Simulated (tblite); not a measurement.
## C9H9F: geometry relaxation (part 1 of 4)

- system: C9H9F
- method: GFN2-xTB geometry optimisation, gas phase (tblite 0.8.0)

It belongs to a series of runs on one base structure; here: H on C replaced by CH3.

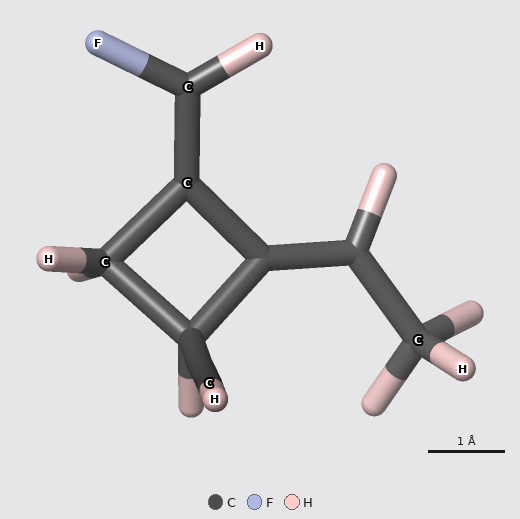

The structure as given in the input (stick view, seen at a tilt).

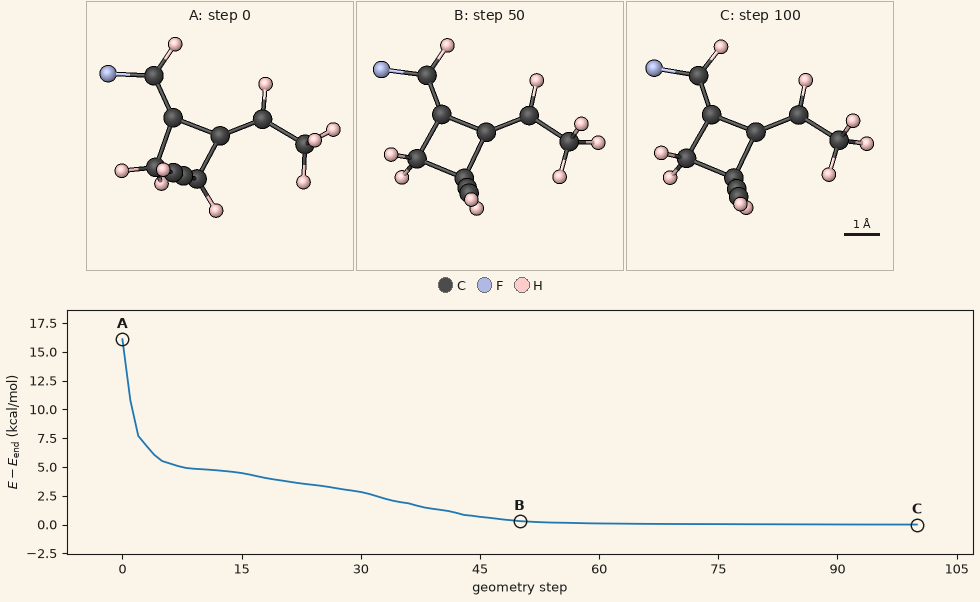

Frames of the relaxation (ball-and-stick view, seen at a tilt) above the curves, on which the letters mark them (steps are counted from 0).

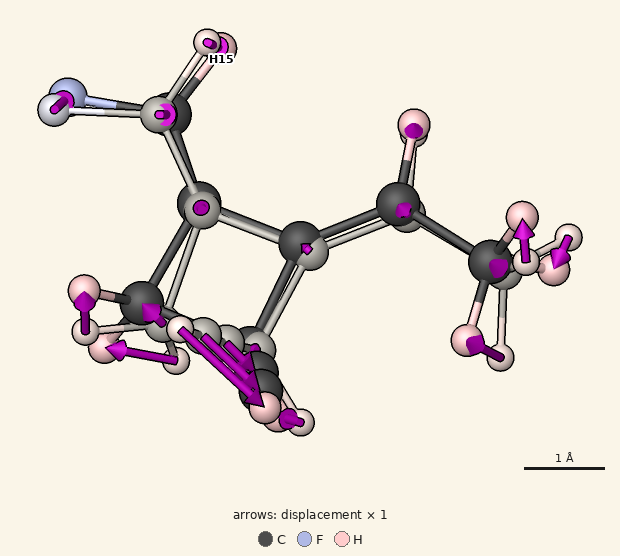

Start (faint) and end (solid) with the displacements as pink arrows, at true length (ball-and-stick view, seen at a tilt). The two geometries are laid on each other by the best rigid fit. The atom that moves furthest after the best rigid fit is H11 (1.46 Å). By element the largest moves are H 1.46 Å, C 1.01 Å, F 0.80 Å. Distances before and after: C2–C3 1.482 → 1.442 Å, C10–H17 1.119 → 1.087 Å, C3–C8 1.493 → 1.524 Å, C1–H11 1.071 → 1.049 Å. Among the angles that change: H13–C4–H14 119.7° → 109.1°, F7–C6–H15 121.9° → 112.2°, C3–C4–H14 109.1° → 115.2°. Over 100 geometry steps the energy falls by 16.1 kcal/mol. Largest force component: 1.9 eV/Å at the start, 0.008 eV/Å at the end. (Atoms are counted from 1 in the order of the input.)

The input and output of the run follow.

## Input file
```
{"job": {"kind": "relax", "xc": "GFN2-xTB", "basis": "xTB"}, "charge": 0, "multiplicity": 1}
C     -2.319900    -1.923600     0.747600
C     -1.529000    -1.306900     0.076300
C     -0.527400    -0.556800    -0.717700
C     -1.085000     0.808400    -1.180000
C     -0.530700     1.307800     0.139900
C     -0.800500     2.330700     0.949200
F     -1.800400     3.169000     0.588500
C      0.446000     0.197600     0.127200
C      1.637000     0.015700     0.659600
C      2.429500    -1.213800     0.514400
H     -3.045600    -2.448900     1.335400
H     -0.052700    -1.159200    -1.486500
H     -2.178800     0.856800    -1.165800
H     -0.541200     1.134700    -2.068700
H     -0.218000     2.481300     1.872700
H      2.040400     0.844600     1.259000
H      2.375000    -1.638900    -0.518900
H      3.498500    -0.895600     0.646500
H      2.192800    -1.993600     1.244300
```

The first line tells a small driver script what to run in tblite; the rest is the geometry in Å.

Launch command:
```bash
OMP_NUM_THREADS=1 python <driver script> task.json out
```

## Log
```
step      E/eV     max force
  0    -773.80310    2.052
  1    -774.03314    1.313
  2    -774.16767    1.175
  3    -774.20379    3.023
  4    -774.23854    1.391
  5    -774.26227    0.713
  6    -774.27165    0.259
  7    -774.28110    0.333
  8    -774.28823    0.342
  9    -774.29127    0.168
 10    -774.29302    0.113
 11    -774.29508    0.175
 12    -774.29742    0.207
 13    -774.30021    0.172
 14    -774.30334    0.173
 15    -774.30746    0.171
 16    -774.31302    0.270
 17    -774.31966    0.294
 18    -774.32597    0.205
 19    -774.33103    0.167
 20    -774.33545    0.194
 21    -774.34008    0.200
 22    -774.34464    0.172
 23    -774.34854    0.138
 24    -774.35188    0.155
 25    -774.35543    0.175
 26    -774.35985    0.169
 27    -774.36496    0.166
 28    -774.36981    0.146
 29    -774.37395    0.172
 30    -774.37866    0.197
 31    -774.38560    0.223
 32    -774.39444    0.274
 33    -774.40356    0.264
 34    -774.41134    0.186
 35    -774.41707    0.214
 36    -774.42134    0.276
 37    -774.42971    0.197
 38    -774.43704    0.233
 39    -774.44188    0.175
 40    -774.44588    0.259
 41    -774.45034    0.421
 42    -774.45705    0.201
 43    -774.46529    0.148
 44    -774.46818    0.151
 45    -774.47239    0.169
 46    -774.47537    0.189
 47    -774.47889    0.227
 48    -774.48263    0.210
 49    -774.48543    0.245
 50    -774.48855    0.202
 51    -774.49010    0.085
 52    -774.49177    0.112
 53    -774.49297    0.074
 54    -774.49396    0.052
 55    -774.49442    0.051
 56    -774.49494    0.051
 57    -774.49558    0.072
 58    -774.49632    0.078
 59    -774.49691    0.056
 60    -774.49729    0.034
 61    -774.49756    0.035
 62    -774.49781    0.038
 63    -774.49809    0.041
 64    -774.49838    0.036
 65    -774.49864    0.036
 66    -774.49885    0.032
 67    -774.49901    0.031
 68    -774.49915    0.028
 69    -774.49928    0.027
 70    -774.49940    0.030
 71    -774.49949    0.025
 72    -774.49958    0.020
 73    -774.49967    0.021
 74    -774.49975    0.023
 75    -774.49983    0.026
 76    -774.49992    0.028
 77    -774.50003    0.022
 78    -774.50015    0.021
 79    -774.50025    0.017
 80    -774.50032    0.020
 81    -774.50037    0.027
 82    -774.50045    0.028
 83    -774.50054    0.024
 84    -774.50062    0.021
 85    -774.50069    0.028
 86    -774.50076    0.023
 87    -774.50084    0.024
 88    -774.50094    0.027
 89    -774.50105    0.024
 90    -774.50115    0.033
 91    -774.50122    0.023
 92    -774.50128    0.021
 93    -774.50132    0.015
 94    -774.50136    0.019
 95    -774.50138    0.021
 96    -774.50139    0.020
 97    -774.50141    0.017
 98    -774.50142    0.017
 99    -774.50144    0.016
100    -774.50146    0.010
```

## Trajectory as extended XYZ (Å, eV, eV/Å), 43 of the 101 frames kept, from step=0 to step=100
```
19
Properties=species:S:1:pos:R:3:forces:R:3 step=0 energy=-773.80310
C    -2.3199   -1.9236    0.7476    0.2440   0.2690  -0.2390
C    -1.5290   -1.3069    0.0763    0.2560  -0.2370  -0.0170
C    -0.5274   -0.5568   -0.7177   -0.3520  -1.1910  -0.3800
C    -1.0850    0.8084   -1.1800   -0.8390  -0.4090   1.1800
C    -0.5307    1.3078    0.1399    1.3780   1.0750  -0.4850
C    -0.8005    2.3307    0.9492    0.5660  -0.8770  -0.5350
F    -1.8004    3.1690    0.5885    0.2770   0.1470   0.6760
C     0.4460    0.1976    0.1272   -1.1390   0.6690   1.3630
C     1.6370    0.0157    0.6596   -0.3840   0.5840   0.4930
C     2.4295   -1.2138    0.5144    1.8880  -0.1420  -0.7910
H    -3.0456   -2.4489    1.3354    0.5520   0.4060  -0.4670
H    -0.0527   -1.1592   -1.4865   -0.2280  -0.4760  -0.1810
H    -2.1788    0.8568   -1.1658    0.2180   0.1850  -0.8030
H    -0.5412    1.1347   -2.0687   -0.5410   0.3010   0.2360
H    -0.2180    2.4813    1.8727   -0.8910   0.3580  -0.4670
H     2.0404    0.8446    1.2590   -0.0240  -0.4780  -0.3000
H     2.3750   -1.6389   -0.5189   -0.2410   0.2170   0.8570
H     3.4985   -0.8956    0.6465   -0.7030  -0.6490   0.0360
H     2.1928   -1.9936    1.2443   -0.0370   0.2490  -0.1760
19
Properties=species:S:1:pos:R:3:forces:R:3 step=2 energy=-774.16767
C    -2.3153   -1.9171    0.7424    0.7700   0.5940  -0.6590
C    -1.5133   -1.3148    0.0700   -0.4140  -0.7520   0.3680
C    -0.5388   -0.5876   -0.7206    0.3160   0.2050   0.1680
C    -1.1021    0.7943   -1.1458    0.0940  -0.1250  -0.2910
C    -0.4832    1.3346    0.1073    0.0060   0.7800   0.0620
C    -0.7872    2.3181    0.9393    0.0720  -0.2190  -0.5860
F    -1.7854    3.1714    0.6162    0.1750   0.1030   0.3910
C     0.4121    0.2079    0.1765    0.0220  -0.7570   0.2600
C     1.6234    0.0228    0.6709    0.1250  -0.4000   0.0370
C     2.4734   -1.2119    0.4969   -0.8220   0.2680   0.3670
H    -3.0247   -2.4332    1.3178    0.0170   0.0320  -0.0130
H    -0.0602   -1.1804   -1.4962   -0.1550  -0.2700  -0.0440
H    -2.1785    0.8648   -1.1964   -0.2020   0.1510  -0.3590
H    -0.5685    1.1437   -2.0518   -0.6020  -0.0020   0.4160
H    -0.2519    2.4958    1.8560   -0.2690   0.2910   0.1300
H     2.0428    0.8318    1.2514    0.1510   0.0000   0.0030
H     2.3662   -1.6332   -0.4937   -0.1190  -0.0780  -0.1360
H     3.4873   -0.9171    0.6491    0.7210  -0.0770   0.1150
H     2.1939   -1.9805    1.2336    0.1140   0.2550  -0.2270
19
Properties=species:S:1:pos:R:3:forces:R:3 step=5 energy=-774.26227
C    -2.3077   -1.9097    0.7348    0.3490   0.2370  -0.2970
C    -1.4991   -1.3320    0.0607   -0.1690  -0.3860   0.1270
C    -0.5294   -0.5899   -0.7155    0.0430  -0.0300  -0.0560
C    -1.1070    0.7854   -1.1428   -0.0230  -0.0670  -0.0710
C    -0.4623    1.3482    0.0870   -0.2560   0.4030   0.5290
C    -0.7819    2.3223    0.9276    0.2120  -0.3240  -0.4500
F    -1.7758    3.1803    0.6412   -0.0630   0.2170   0.1020
C     0.4016    0.1863    0.2005    0.1440  -0.0590  -0.0650
C     1.6215    0.0141    0.6788    0.0110  -0.0250   0.0870
C     2.4656   -1.2009    0.5032    0.1390  -0.0270  -0.0080
H    -3.0151   -2.4252    1.3099   -0.0350  -0.0180   0.0240
H    -0.0707   -1.1977   -1.4980   -0.0550  -0.0850   0.0430
H    -2.1852    0.8736   -1.2212   -0.0750   0.0330  -0.0900
H    -0.6018    1.1478   -2.0351   -0.1890   0.0520  -0.1510
H    -0.2750    2.5131    1.8555   -0.0480   0.1570   0.1570
H     2.0500    0.8266    1.2482    0.0760   0.0300   0.0160
H     2.3571   -1.6338   -0.4909   -0.0840   0.0530   0.0290
H     3.5082   -0.9299    0.6539    0.0240  -0.1260  -0.0020
H     2.1974   -1.9694    1.2251   -0.0030  -0.0360   0.0760
19
Properties=species:S:1:pos:R:3:forces:R:3 step=7 energy=-774.28110
C    -2.3028   -1.9067    0.7301   -0.2060  -0.1720   0.1660
C    -1.4927   -1.3449    0.0552    0.2580   0.0320  -0.2080
C    -0.5262   -0.5911   -0.7162   -0.0360  -0.0570  -0.0410
C    -1.1092    0.7820   -1.1432   -0.0580   0.0280   0.0240
C    -0.4659    1.3498    0.0936   -0.0910  -0.2070  -0.0470
C    -0.7757    2.3248    0.9196   -0.0220   0.2680   0.1680
F    -1.7754    3.1908    0.6505    0.0600   0.0670   0.0350
C     0.4035    0.1830    0.2007    0.1230   0.0950  -0.0110
C     1.6231    0.0119    0.6849   -0.0340   0.0170  -0.0010
C     2.4702   -1.2008    0.5044    0.0190  -0.0910   0.0370
H    -3.0131   -2.4232    1.3080    0.0640   0.0440  -0.0600
H    -0.0751   -1.2047   -1.4962    0.0200  -0.0590  -0.0210
H    -2.1892    0.8762   -1.2296   -0.0040  -0.0300  -0.0090
H    -0.6164    1.1512   -2.0399   -0.1040   0.0330  -0.1100
H    -0.2826    2.5229    1.8600   -0.0500   0.0730  -0.0120
H     2.0548    0.8268    1.2483    0.0490   0.0250   0.0330
H     2.3514   -1.6313   -0.4893   -0.0530   0.0410   0.0240
H     3.5135   -0.9383    0.6546    0.0440  -0.0860  -0.0110
H     2.1981   -1.9692    1.2274    0.0190  -0.0220   0.0440
19
Properties=species:S:1:pos:R:3:forces:R:3 step=10 energy=-774.29302
C    -2.2996   -1.9075    0.7265    0.0540  -0.0080  -0.0450
C    -1.4792   -1.3636    0.0448   -0.0050   0.0060   0.0330
C    -0.5224   -0.5942   -0.7209    0.0330   0.0110  -0.0310
C    -1.1152    0.7805   -1.1433   -0.0230  -0.0030   0.0170
C    -0.4777    1.3440    0.1017   -0.0070   0.0710  -0.0170
C    -0.7704    2.3398    0.9187   -0.0280  -0.0350   0.0110
F    -1.7708    3.2077    0.6609    0.0400   0.0400  -0.0500
C     0.4095    0.1863    0.1976   -0.0130   0.0330   0.0110
C     1.6265    0.0111    0.6916   -0.0300   0.0410  -0.0430
C     2.4738   -1.2055    0.5093   -0.0450   0.0110   0.0240
H    -3.0091   -2.4203    1.3037    0.0000  -0.0220  -0.0090
H    -0.0763   -1.2155   -1.4977    0.0760   0.0270  -0.0700
H    -2.1945    0.8751   -1.2371   -0.0350  -0.0850   0.0660
H    -0.6395    1.1564   -2.0508   -0.0380  -0.0020   0.0460
H    -0.2919    2.5389    1.8650    0.0470   0.0270  -0.0080
H     2.0631    0.8281    1.2511    0.0080  -0.0170   0.0310
H     2.3416   -1.6265   -0.4862   -0.0220  -0.0120   0.0270
H     3.5220   -0.9536    0.6541   -0.0230  -0.0540  -0.0200
H     2.2003   -1.9718    1.2338    0.0110  -0.0290   0.0270
19
Properties=species:S:1:pos:R:3:forces:R:3 step=12 energy=-774.29742
C    -2.2963   -1.9114    0.7236    0.1520   0.0640  -0.1250
C    -1.4738   -1.3658    0.0436   -0.0480  -0.0390   0.0510
C    -0.5192   -0.5946   -0.7259    0.0730   0.0430   0.0200
C    -1.1197    0.7808   -1.1412   -0.0110  -0.0650  -0.0130
C    -0.4831    1.3468    0.1019    0.0340   0.1190   0.0790
C    -0.7730    2.3432    0.9229    0.0330  -0.1430  -0.1460
F    -1.7646    3.2159    0.6571   -0.0200   0.0760  -0.0250
C     0.4094    0.1935    0.1960   -0.0470  -0.0800  -0.0380
C     1.6261    0.0155    0.6890    0.0460  -0.0170   0.0580
C     2.4698   -1.2074    0.5133   -0.0310   0.0390  -0.0140
H    -3.0073   -2.4216    1.3009   -0.0010  -0.0280  -0.0040
H    -0.0674   -1.2150   -1.5061    0.0060   0.1080   0.0330
H    -2.1991    0.8646   -1.2304   -0.0680  -0.0630   0.0510
H    -0.6487    1.1577   -2.0503   -0.0430   0.0190   0.0400
H    -0.2886    2.5454    1.8647    0.0460   0.0230   0.0120
H     2.0659    0.8270    1.2557   -0.0120  -0.0220   0.0060
H     2.3367   -1.6262   -0.4823   -0.0430  -0.0450   0.0100
H     3.5212   -0.9633    0.6514   -0.0370  -0.0130  -0.0020
H     2.2021   -1.9759    1.2389   -0.0280   0.0230   0.0070
19
Properties=species:S:1:pos:R:3:forces:R:3 step=14 energy=-774.30334
C    -2.2858   -1.9173    0.7144    0.0390  -0.0040  -0.0270
C    -1.4610   -1.3708    0.0394    0.0430  -0.0020  -0.0390
C    -0.5097   -0.5932   -0.7319    0.0010   0.0320   0.0680
C    -1.1290    0.7767   -1.1372   -0.0060  -0.0320   0.0120
C    -0.4877    1.3525    0.1019    0.0410  -0.0660   0.0230
C    -0.7753    2.3470    0.9241    0.0530   0.0240  -0.0910
F    -1.7540    3.2352    0.6515   -0.0040   0.0020   0.0000
C     0.4091    0.1999    0.1939    0.0300  -0.0550  -0.0060
C     1.6258    0.0207    0.6894    0.0360  -0.0820   0.1070
C     2.4620   -1.2089    0.5190    0.0100  -0.0220  -0.0450
H    -3.0015   -2.4237    1.2936    0.0670   0.0080  -0.0550
H    -0.0532   -1.2073   -1.5170   -0.0280   0.1440   0.0910
H    -2.2116    0.8431   -1.2173   -0.0240  -0.0440   0.0560
H    -0.6703    1.1620   -2.0473   -0.0380   0.0350  -0.0070
H    -0.2828    2.5592    1.8628    0.0090  -0.0200  -0.0690
H     2.0703    0.8238    1.2636   -0.0360   0.0030  -0.0020
H     2.3239   -1.6289   -0.4747   -0.0700  -0.0720  -0.0130
H     3.5183   -0.9812    0.6471   -0.0390   0.0650   0.0120
H     2.2026   -1.9796    1.2474   -0.0830   0.0850  -0.0140
```

Time and hardware: the GFN2-xTB geometry optimisation behind this (19 atoms in its input) took 1.2 s of wall time on one thread of Arm Neoverse N1, with a peak memory of 0.18 GiB. The host was shared, so the time is rough.
